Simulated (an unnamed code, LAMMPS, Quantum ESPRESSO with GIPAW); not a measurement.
# NMR parameters of a model of borosilicate glass, Si3B4Na6O15

Aim: build a small model, relax it by DFT, and compute the NMR parameters of every atom, sorted by its surroundings. The system is a borosilicate glass of 28 atoms, Si3B4Na6O15. Measured values for like units in real glasses exist for 11B in B[3] and 11B in B[4]; they stand at the end.

This is a report of a sequence of runs, with most program output left out.

## Step 1: A classical quench

A disordered network takes many picoseconds of dynamics to form, which is cheap only with a classical potential.

3 SiO2, 2 B2O3 and 3 Na2O are placed at random in a cube, melted at 3000 K and cooled at 100 K/ps under a pair potential with partial charges, then annealed from 600 K and put through a short minimisation. The parameters are a working set for making starting structures, not a validated force field for this composition.

glass.data reads:

```
glass

28 atoms
4 atom types

0 7.0540 xlo xhi
0 7.0540 ylo yhi
0 7.0540 zlo zhi

Masses

1 28.085 # Si
2 10.810 # B
3 22.990 # Na
4 15.999 # O

Atoms # charge

1 1 1.8900 5.8562 5.5146 5.0201
2 1 1.8900 4.8133 1.4625 5.8578
3 1 1.8900 5.8569 2.8211 3.5636
4 2 1.4175 6.2833 3.5848 0.4484
5 2 1.4175 3.2455 3.2698 4.5241
6 2 1.4175 2.5362 0.7427 4.0434
7 2 1.4175 4.3343 5.3534 1.5680
8 3 0.4725 6.7573 5.2358 2.7632
9 3 0.4725 1.5277 4.5142 6.2172
10 3 0.4725 0.8409 0.3108 4.9256
11 3 0.4725 1.0379 0.9059 0.2846
12 3 0.4725 3.3039 5.0385 4.4321
13 3 0.4725 5.7999 6.7585 2.0849
14 4 -0.9450 1.3651 3.2474 4.6303
15 4 -0.9450 2.2031 6.3213 2.0597
16 4 -0.9450 6.7255 6.5692 6.4845
17 4 -0.9450 4.9098 7.0349 0.5436
18 4 -0.9450 1.1550 0.7394 2.4880
19 4 -0.9450 3.9606 0.8366 2.1455
20 4 -0.9450 1.6872 2.7509 0.2374
21 4 -0.9450 4.6636 2.3702 0.9122
22 4 -0.9450 3.9658 5.3150 6.3223
23 4 -0.9450 1.2219 4.3475 1.6437
24 4 -0.9450 6.6915 1.7370 0.9655
25 4 -0.9450 6.7123 2.5433 6.0606
26 4 -0.9450 5.8269 0.8031 4.2030
27 4 -0.9450 3.0793 4.2832 2.5648
28 4 -0.9450 2.7845 0.5632 6.6890
```

in.glass reads:

```
units metal
atom_style charge
boundary p p p
read_data glass.data
pair_style hybrid/overlay coul/dsf 0.25 8.0 buck 7.0 pedone 4.0
pair_coeff * * coul/dsf
pair_coeff 1 1 pedone 0.0 1.0 1.0 20.0 # short-range wall
pair_coeff 1 2 buck 337.7 0.29 0.0 # Si-B
pair_coeff 1 2 pedone 0.0 1.0 1.0 20.0 # short-range wall
pair_coeff 1 3 pedone 0.0 1.0 1.0 20.0 # short-range wall
pair_coeff 1 4 buck 50306.1 0.161 46.2978 # Si-O
pair_coeff 1 4 pedone 0.0 1.0 1.0 0.3 # short-range wall
pair_coeff 2 2 buck 484.4 0.35 0.0 # B-B
pair_coeff 2 2 pedone 0.0 1.0 1.0 20.0 # short-range wall
pair_coeff 2 3 pedone 0.0 1.0 1.0 20.0 # short-range wall
pair_coeff 2 4 buck 206941.81 0.124 35.0018 # B-O
pair_coeff 2 4 pedone 0.0 1.0 1.0 0.3 # short-range wall
pair_coeff 3 3 pedone 0.0 1.0 1.0 20.0 # short-range wall
pair_coeff 3 4 buck 120303.8 0.17 0.0 # Na-O
pair_coeff 3 4 pedone 0.0 1.0 1.0 0.3 # short-range wall
pair_coeff 4 4 buck 9022.79 0.265 85.0921 # O-O
pair_coeff 4 4 pedone 0.0 1.0 1.0 30.0 # short-range wall
neigh_modify every 1 delay 0 check yes one 4000
minimize 1e-6 1e-6 300 3000
reset_timestep 0
timestep 0.001
velocity all create 3000 115 mom yes rot yes
thermo_style custom step temp pe press vol density
thermo 5000
fix 1 all nvt temp 3000 3000 0.1
run 20000
unfix 1
timestep 0.002
thermo 1125
dump 1 all custom 2700 quench.dump id type xs ys zs
dump_modify 1 sort id
fix 2 all nvt temp 3000 300 0.1
run 13500
unfix 2
undump 1
thermo 2500
fix 3 all nvt temp 600 300 0.1
run 15000
unfix 3

minimize 1e-10 1e-8 2000 20000
write_dump all custom final.dump id type xs ys zs modify sort id
```

Command:

```console
lmp -in in.glass -log none -nocite
```

## Step 2: Relaxing the model

Shieldings move by ppm for hundredths of an ångström, so the atoms must first be relaxed by DFT. The cell keeps its cubic shape and may change its volume.

This step: DFT, PBE, plane-wave PAW, default files, scalar-relativistic, relaxation (unnamed code).

input.yaml reads:

```yaml
crystal:
  lattice:
    - [7.054, 0.0, 0.0]
    - [0.0, 7.054, 0.0]
    - [0.0, 0.0, 7.054]
  atoms:
    - { symbol: Si, position: [0.063907, 0.194848, 0.642197] }
    - { symbol: Si, position: [0.736741, 0.762434, 0.677963] }
    - { symbol: Si, position: [0.418012, 0.559676, 0.178254] }
    - { symbol: B, position: [0.366268, 0.905838, 0.648472] }
    - { symbol: B, position: [0.701762, 0.825497, 0.088537] }
    - { symbol: B, position: [0.253073, 0.558407, 0.569108] }
    - { symbol: B, position: [0.963557, 0.936446, 0.376556] }
    - { symbol: Na, position: [0.118086, 0.183615, 0.117086] }
[... 16 atom lines left out ...]
    - { symbol: O, position: [0.518061, 0.767313, 0.133013] }
    - { symbol: O, position: [0.929758, 0.154584, 0.821946] }
    - { symbol: O, position: [0.150321, 0.893538, 0.306743] }
    - { symbol: O, position: [0.958838, 0.136996, 0.442739] }
  symmetry: { detect: false }
kpoints:
  mp_grid: { grid: [1, 1, 1] }
scf:
  occupations: { method: fermi_dirac, width: 0.05 }
hamiltonian:
  xc: pbe
output:
  forces: true
  stress: true
relax:
  f_tol: 0.04
  max_steps: 100
  escape_saddle: false
  cell: { stress_tol: 0.6, fix: [shape] }
```

Command:

```console
dft run input.yaml --threads 4 --pin off --max-ram 8192MiB --backend cpu --events-out ev --progress --plain --runs-dir out
```

Run time: 22 s. Hardware: 4 threads of Arm Neoverse V2, shared host; peak memory 0.44 GiB.

Relaxation path:

```csv
step,energy less that of the first step (eV),largest force component (eV/Å),pressure (GPa),volume (Å³)
1,0.0000,2.9532,-1.93,351.00
2,-1.2416,1.9698,-0.16,340.78
3,-1.6940,0.9697,0.73,337.84
4,-1.8319,1.0641,0.35,342.78
5,-1.9429,0.4444,-0.20,344.06
6,-1.9987,0.3004,-0.37,345.22
7,-2.0550,0.4174,-0.61,346.76
8,-2.1079,0.4679,-0.15,347.09
9,-2.1706,0.2352,-0.44,350.84
10,-2.2055,0.2949,0.53,347.68
11,-2.1153,1.3020,-0.67,349.32
12,-2.2206,0.1920,-0.30,348.39
13,-2.1970,0.4670,0.02,349.30
14,-2.2300,0.0735,0.05,348.34
15,-2.2318,0.0902,-0.01,348.75
16,-2.2321,0.0817,-0.08,349.23
17,-2.2316,0.1088,-0.07,349.91
18,-2.2321,0.0602,-0.01,350.01
19,-2.2286,0.1022,-0.13,350.82
20,-2.2319,0.0300,0.01,350.28
21*,-2.2319,0.0300,0.00,350.28
```

Relaxation steps marked * repeat the geometry before them on a plane-wave basis chosen anew for their cell, so energy and pressure can jump there. Relaxation steps 11, 13, 19 were tried and not accepted.

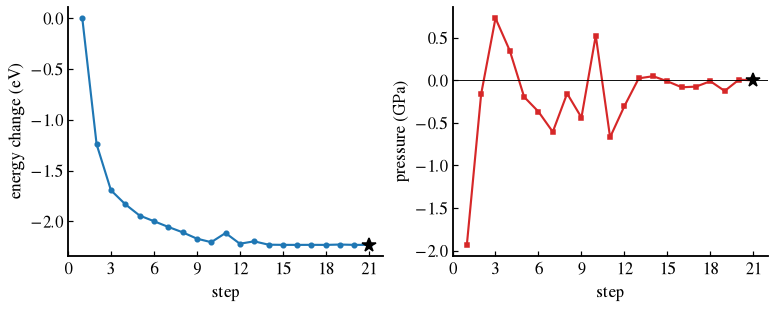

Energy and pressure along the relaxation. Stars mark steps on a basis chosen anew.

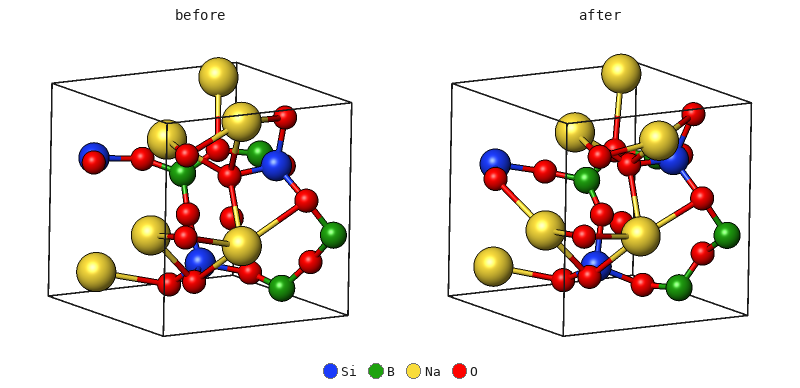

The structure before and after the relaxation, drawn at the same scale. Bonds to atoms that aren't drawn are left out.

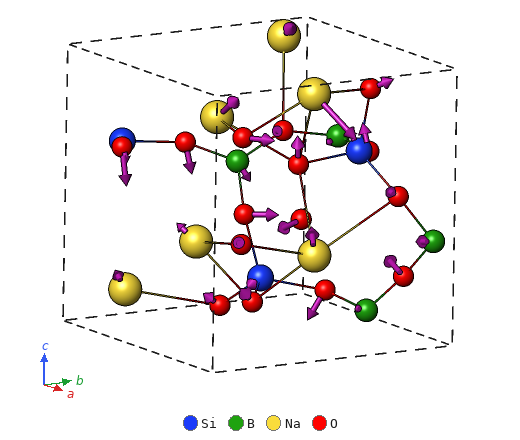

Displacements in the relaxation, exaggerated, measured against the changing cell; the longest in the cell stands for 0.88 Å. Bonds to atoms that aren't drawn are left out.

```csv
cell as run,before,after,change
a (Å),7.054,7.049,-0.1 %
b (Å),7.054,7.049,-0.1 %
c (Å),7.054,7.049,-0.1 %
volume (Å³/atom),12.54,12.51,-0.2 %
```

The atoms that moved most (Å, as changes of fractional coordinates times the final cell):

```csv
atom,dx,dy,dz,length
Na10,0.650,0.272,-0.527,0.879
O14,-0.621,0.094,0.157,0.648
Na11,0.521,-0.026,0.345,0.625
O27,-0.509,-0.055,-0.251,0.570
O16,0.106,0.014,-0.525,0.536
Na13,0.454,-0.173,0.224,0.534
O26,0.423,0.230,0.014,0.481
O23,0.367,0.307,0.030,0.479
```

Final coordinates:

```xyz
28
Lattice="7.0492 0.0000 0.0000 0.0000 7.0492 0.0000 0.0000 0.0000 7.0492" Properties=species:S:1:pos:R:3 pbc="T T T"
Si    0.5097    1.3876    4.3321
Si    5.1068    5.3161    4.9742
Si    3.0703    3.7092    1.2035
B     2.4945    6.3371    4.4961
B     4.8272    5.7967    0.6220
B     1.8797    4.0413    3.7984
B     6.4863    6.5568    2.5980
Na    0.6053    1.3245    0.9585
Na    5.9190    3.6054    2.7477
Na    7.0196    3.5510    6.1294
Na    4.6751    1.7997    6.1370
Na    4.0953    1.1067    2.8422
Na    1.2865    5.6656    7.0579
O     5.1536    6.4715    1.7517
O     6.1859    5.7670    3.8446
O     1.9410    0.5121    4.1987
O     1.7959    5.1445    4.6674
O     5.6656    5.7030    6.5436
O     1.6752    3.3321    0.5173
O     3.8359    6.4129    4.7728
O     4.9307    3.7365    4.9215
O     0.9938    2.9948    4.0206
O     2.8208    4.0511    2.8349
O     4.3144    2.6818    1.1894
O     3.5634    5.1966    0.5376
O     6.9766    1.3195    5.8081
O     0.5510    6.2435    1.9112
O     6.5200    1.0639    3.0973
```

## Step 3: Electric field gradients

Nuclei with spin above ½ feel the field gradient, which sets the width and offset of their lines. It is a ground-state property, so one SCF run gives it.

This step: DFT, PBE, plane waves, default PAW files, scalar-relativistic, field gradients, on the relaxed atoms.

input.yaml reads:

```yaml
crystal:
  lattice:
    - [7.04918388, 0.0, 0.0]
    - [0.0, 7.04918388, 0.0]
    - [0.0, 0.0, 7.04918388]
  atoms:
    - { symbol: Si, position: [0.07230755, 0.19685034, 0.61456034] }
    - { symbol: Si, position: [0.7244496, 0.75414271, 0.70564274] }
[... 20 atom lines left out ...]
    - { symbol: O, position: [0.40015451, 0.57468754, 0.40215394] }
    - { symbol: O, position: [0.61204634, 0.38043593, 0.16873336] }
    - { symbol: O, position: [0.50550912, 0.73719183, 0.07626058] }
    - { symbol: O, position: [0.98969846, 0.18719036, 0.82393411] }
    - { symbol: O, position: [0.07816398, 0.88570745, 0.27111776] }
    - { symbol: O, position: [0.92492455, 0.15091893, 0.43939047] }
  symmetry: { detect: false }
kpoints:
  mp_grid: { grid: [2, 2, 2] }
scf:
  occupations: { method: fixed }
hamiltonian:
  xc: pbe
  pseudopotentials: { kind: paw, frozen_core: stored }
output:
  forces: true
  stress: true
  efg: { quadrupole_moments_barn: { B: 0.04059, Na: 0.104, O: -0.02558 } }
```

Command:

```console
dft run input.yaml --threads 2 --pin off --max-ram 5120MiB --backend cpu --events-out ev --progress --plain --runs-dir out
```

It took 12 s on 2 threads of Intel Xeon at 2.30GHz, shared host; peak memory 0.83 GiB; 17 s of CPU time.

The largest coupling is 6.9 MHz, on O22 (bridging B-O-Si).

## Step 4: The SCF step for GIPAW

The magnetic response is built on the occupied wave functions of its own program, converged tightly since errors pass straight into the currents. One k-point at (¼, ¼, ¼) stands for the zone, which converges faster than Γ at the same cost.

A patched development version of Quantum ESPRESSO. The PAW files were made with ld1.x from the pslibrary 1.0.0 recipes, with GIPAW reconstruction switched on.

scf.in reads:

```
&control
  calculation = 'scf'
  prefix = 'x'
  outdir = './tmp/'
  pseudo_dir = './'
/
&system
  ibrav = 0
  nat = 28
  ntyp = 4
  ecutwfc = 70
  ecutrho = 420
  nbnd = 84
  nosym = .true.
/
&electrons
  conv_thr = 1.0d-09
  mixing_beta = 0.7
  electron_maxstep = 100
/
ATOMIC_SPECIES
  Si 28.085 Si.pbe-n-kjpaw_psl.1.0.0-gipaw.UPF
  B 10.810 B.pbe-n-kjpaw_psl.1.0.0-gipaw.UPF
  Na 22.990 Na.pbe-spn-kjpaw_psl.1.0.0-gipaw.UPF
  O 15.999 O.pbe-n-kjpaw_psl.1.0.0-gipaw.UPF
CELL_PARAMETERS angstrom
  7.04918388 -0.00000000 -0.00000000
  -0.00000000 7.04918388 0.00000000
  -0.00000000 0.00000000 7.04918388
ATOMIC_POSITIONS crystal
  Si 0.07230755 0.19685034 0.61456034
  Si 0.72444960 0.75414271 0.70564274
  Si 0.43556083 0.52618280 0.17073144
  B 0.35386647 0.89897643 0.63782115
  B 0.68479192 0.82232260 0.08823348
  B 0.26664881 0.57330206 0.53884241
  B 0.92015219 0.93014932 0.36855051
  Na 0.08586973 0.18789128 0.13597078
[... 16 atom lines left out ...]
  O 0.50550912 0.73719183 0.07626058
  O 0.98969846 0.18719036 0.82393411
  O 0.07816398 0.88570745 0.27111776
  O 0.92492455 0.15091893 0.43939047
K_POINTS crystal
  1
  0.25 0.25 0.25 1
```

Command:

```console
mpirun -np 4 pw.x -in scf.in > scf.out
```

## Step 5: GIPAW: job nmr

Linear response to a magnetic field of long wavelength gives the induced current, and from it the shielding tensor of every atom at once.

nmr.in reads:

```
&inputgipaw
  job = 'nmr'
  prefix = 'x'
  tmp_dir = './tmp/'
  restart_mode = 'from_scratch'
  verbosity = 'low'
  q_gipaw = 0.01
  spline_ps = .true.
  conv_threshold = 1.0d-12
  use_nmr_macroscopic_shape = .true.
  pawproj(1) = .true.
  pawproj(2) = .true.
  pawproj(3) = .true.
  pawproj(4) = .true.
/
```

Command:

```console
mpirun -np 4 gipaw.x -in nmr.in > nmr.out
```

This build of gipaw.x prints that it isn't audited and that its numbers are no references by themselves.

The f-sum rule, a check on cutoff and mesh, is missed by at most 0.030 electrons on its diagonal, or 0.001 an atom. Its off-diagonal terms don't vanish on a single k-point.

(Part 1 of 2 ends here.)

[Logs are printed without paths, hosts, clocks, repeated set-up lines and the standing remarks that a program may print on its own settings, such as how far it seeks lower states.]

[Hosts, paths, dates, database ids (printed as entryN), source tags and the programs' standing remarks are cut or masked in the printed files.]

[Where a shifted k mesh is named, it is that of the shielding runs; field gradients and relaxations by the unnamed code can have run on the unshifted mesh.]

[This study's Quantum ESPRESSO runs used a patched development version (8.0dev).]
